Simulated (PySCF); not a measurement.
**C3H6F2O2: core-level calculation**

The run: core-level calculation of C3H6F2O2, SMILES COCOC(F)F. Method and program: delta-SCF UKS SCAN, def2-TZVP on the ionised atom, pcseg-1 elsewhere, spin-free X2C (PySCF 2.14.0).

Figures and captions count atoms from 1; the log counts them from 0 in places.

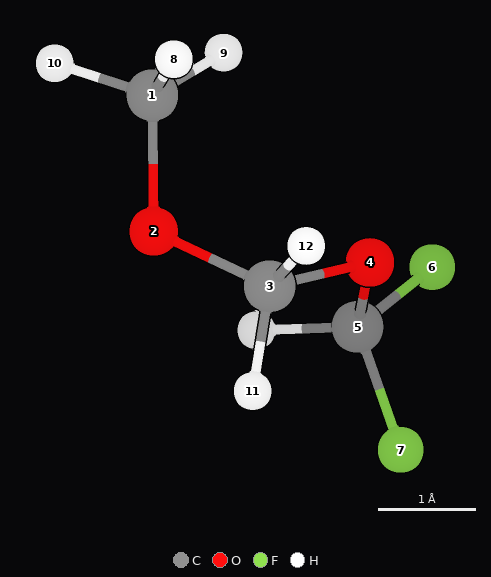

Fig. 1: The structure as given in the input (ball-and-stick view, seen at a tilt; atoms are numbered from 1 in the order of the input). Bond lengths as drawn: C–F 1.33 to 1.35 Å, C–H 1.10 to 1.11 Å and C–O 1.36 to 1.41 Å.

## The input
```
{"job": {"kind": "xps", "basis": "def2-TZVP"}, "charge": 0, "multiplicity": 1}
C     -1.888867    -0.175412    -0.230706
O     -0.688251    -0.668757    -0.772205
C      0.281043    -0.947334     0.163187
O      0.794502     0.214898     0.776828
C      1.565655     0.988376    -0.030612
F      1.630198     2.202475     0.515046
F      2.820669     0.494486    -0.092163
H     -2.330342    -0.895935     0.482570
H     -1.738710     0.784720     0.291035
H     -2.588584    -0.026630    -1.063139
H      1.082428    -1.495175    -0.357939
H     -0.107049    -1.555120     0.999227
H      1.171409     1.057423    -1.060208
```

The first line tells a small driver script what to run in PySCF; the rest is the geometry in Å.

Hardware: 1 CPU thread, shared host.

Launched with:
```bash
OMP_NUM_THREADS=1 python <driver script> task.json out
```

## What the program printed
```
ground state, core basis on atom 0 (C), 145 functions
  cycle   1  E = -468.00453470  |g| = 8.73e-01
  cycle   2  E = -467.78641199  |g| = 1.42e+00
  cycle   3  E = -468.13531669  |g| = 8.06e-02
  cycle   4  E = -468.13611220  |g| = 5.30e-02
  cycle   5  E = -468.13660330  |g| = 1.36e-02
  cycle   6  E = -468.13663327  |g| = 4.39e-03
  cycle   7  E = -468.13663784  |g| = 1.22e-03
  cycle   8  E = -468.13663639  |g| = 5.65e-04
  cycle   9  E = -468.13663876  |g| = 1.36e-04
  E(ground) = -468.14252701 Eh
hole in C 1s of atom 0
  cycle   1  E = -456.83846571  |g| = 1.46e+00
[... 85 cycles left out ...]
  cycle   2  E = -440.05160249  |g| = 2.41e+00
  cycle   3  E = -441.88638042  |g| = 1.32e+00
  cycle   4  E = -442.60330476  |g| = 3.68e-01
  cycle   5  E = -442.62394162  |g| = 2.73e-01
  cycle   6  E = -442.64822413  |g| = 8.60e-02
  cycle   7  E = -442.65083117  |g| = 2.39e-02
  cycle   8  E = -442.65103985  |g| = 5.82e-03
  cycle   9  E = -442.65104908  |g| = 3.08e-03
  cycle  10  E = -442.65105343  |g| = 6.26e-04
  cycle  11  E = -442.65105221  |g| = 2.91e-04
  E(ion) = -442.66577076 Eh   <S^2> = 0.7563   hole on atom = 1.000   binding energy = 694.354 eV
```

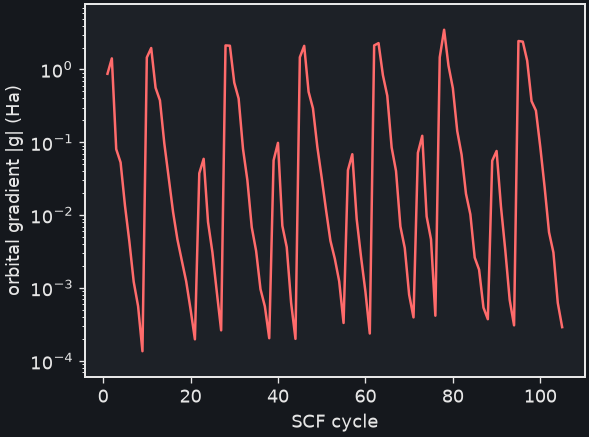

Fig. 2: Convergence of the self-consistent field: orbital gradient |g| against the SCF cycle. All cycles printed in the log are drawn one after another.

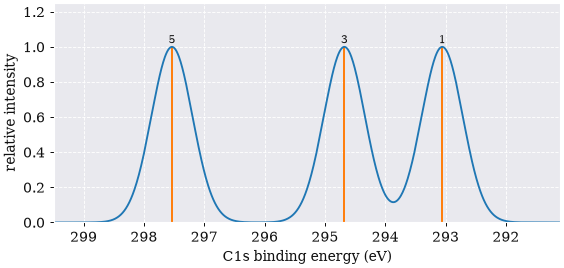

Fig. 3: C1s binding energies by ΔSCF of the atoms computed, labelled by atom number, with a Gaussian envelope of 0.8 eV full width. They run from 293.05 eV (atom 1) to 297.54 eV (atom 5).

## Summary

| quantity | value |
| --- | --- |
| outcome | converged |
| wall time | 33 s |
| peak memory | 0.56 GiB |

Hardware: one thread of Arm Neoverse V2. The machine was shared with other jobs.
